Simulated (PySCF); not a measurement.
## Electronic structure of C4H12OSi2 in real space

```yaml
atoms:
  - { symbol: C, position_ang: [-1.7776, -1.7706, 0.1777] }
  - { symbol: C, position_ang: [-2.1974, -0.5238, 0.3229] }
  - { symbol: Si, position_ang: [-1.3384, 0.7779, 1.3853] }
  - { symbol: Si, position_ang: [0.0449, 2.0910, 0.0690] }
  - { symbol: C, position_ang: [1.0982, 0.8583, -0.9404] }
  - { symbol: O, position_ang: [1.3744, -0.1785, -0.0167] }
  - { symbol: C, position_ang: [2.1275, -1.2296, -0.5552] }
  - { symbol: H, position_ang: [-0.9091, -2.1357, 0.7017] }
  - { symbol: H, position_ang: [-2.2723, -2.4852, -0.4649] }
  - { symbol: H, position_ang: [-3.0742, -0.2102, -0.2339] }
  - { symbol: H, position_ang: [-0.6406, 0.0992, 2.4833] }
  - { symbol: H, position_ang: [-2.4088, 1.5839, 2.0018] }
  - { symbol: H, position_ang: [-0.5867, 2.9923, -0.9097] }
  - { symbol: H, position_ang: [0.9800, 2.9374, 0.8230] }
  - { symbol: H, position_ang: [0.5568, 0.4540, -1.8072] }
  - { symbol: H, position_ang: [2.0344, 1.2872, -1.3208] }
  - { symbol: H, position_ang: [1.6107, -1.6901, -1.4077] }
  - { symbol: H, position_ang: [3.1126, -0.8803, -0.8913] }
  - { symbol: H, position_ang: [2.2558, -1.9680, 0.2348] }
```

Geometry: GFN2-xTB.

Computed with PBE0/pcSseg-1, SCF density, gas phase, non-relativistic in PySCF.

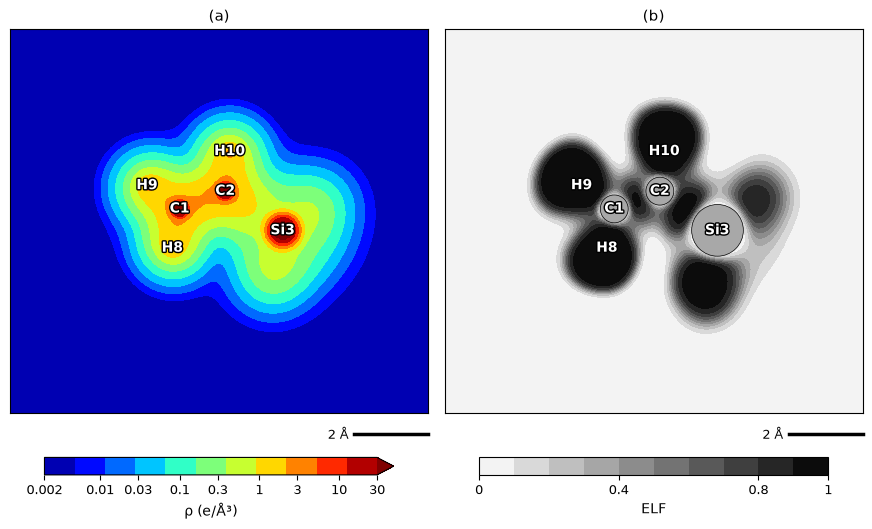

Figure 1. (a) electron density; (b) ELF on the plane of atoms C1, C2 and Si3. Grey discs cover the atomic cores in the ELF map.

> What does the map show?

- Atoms in the plane: C, Si and H.
- C–C (1.32 Å): ρ at the midpoint is about 2.3 e/Å³; the ELF peaks at about 0.95 between the atoms; a short, multiple covalent bond.
- C–Si (1.89 Å): ρ at the midpoint is about 0.92 e/Å³; the ELF peaks at about 0.95 between the atoms, as expected for a covalent bond.
- C–H (1.08 Å): ρ at the midpoint is about 2 e/Å³; the ELF climbs to about 1 towards the hydrogen, as it does in any bond to H: an ordinary covalent bond to hydrogen.

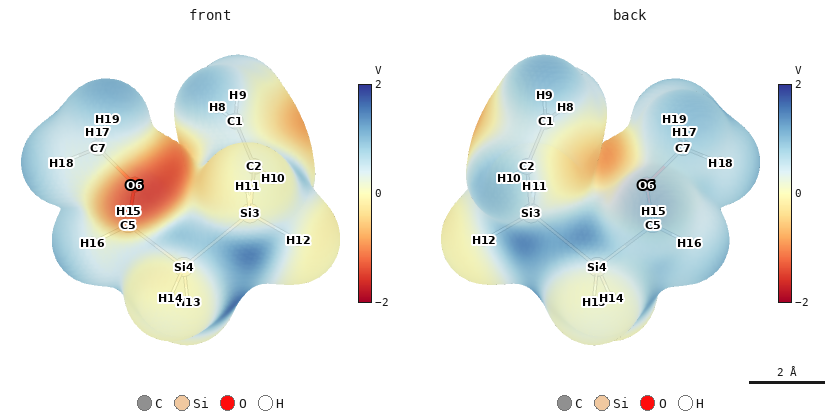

Figure 2. The molecular electrostatic potential painted on the density surface at 0.004 e/bohr³, seen from the front and from behind; the colour scale runs from red (negative) to blue (positive).

> Describe the electrostatic potential map.

The most negative region (about −1.5 V, or −35 kcal/mol for a unit charge) lies over O6, the most positive (about +1.5 V, or +35 kcal/mol for a unit charge) over Si3 and Si4. O6 is a likely acceptor of a hydrogen bond.

Cost: the PBE0/pcSseg-1 NMR shielding run behind this (19 atoms in its input) needed 71 s of wall time on one thread of Arm Neoverse N1, with a peak memory of 0.78 GiB. The host was shared with other jobs, which can slow a run.
